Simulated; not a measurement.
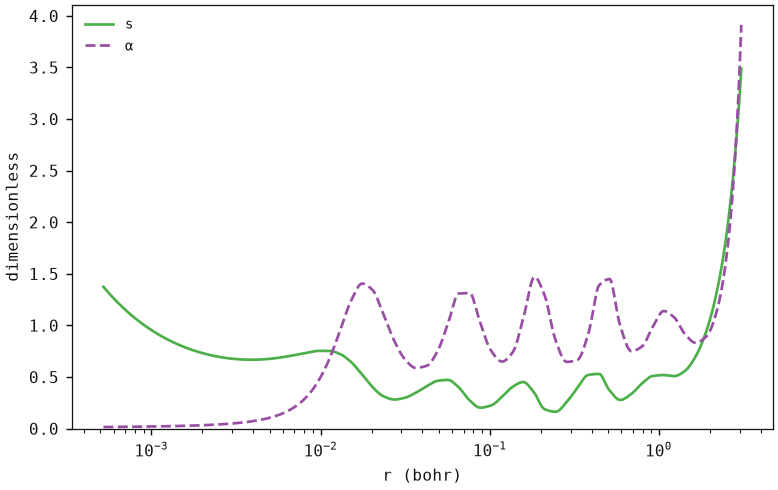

Cm³⁺ (Z = 96, 93 electrons) in the configuration [Rn] 5f7 (high spin). Level of theory: scalar-relativistic Kohn-Sham, PBE, spin-polarised, spherical densities, point nucleus. Computed with the in-house radial solver.

The plot shows the reduced density gradient s and the kinetic indicator α = (τ − τW)/τunif, the ingredients of GGAs and meta-GGAs.

Read the plot.

Answer. s starts near 1.37 at the inner end, has maxima between the shells at r = 0.0098 bohr (0.75), 0.056 bohr (0.47), 0.16 bohr (0.45), 0.44 bohr (0.53) and 1.1 bohr (0.52), and grows in the tail, to 3.5 at 3.1 bohr. α peaks at r = 0.018 bohr (1.4), 0.076 bohr (1.3), 0.18 bohr (1.5), 0.51 bohr (1.4) and 1.1 bohr (1.1), where shells overlap, and is small where one s orbital dominates. In the tail α rises again, to 3.9 at the end, as it does where the highest occupied level has l > 0.

Time and hardware: the run behind this took 0.49 s of wall time on one thread (processor not recorded).
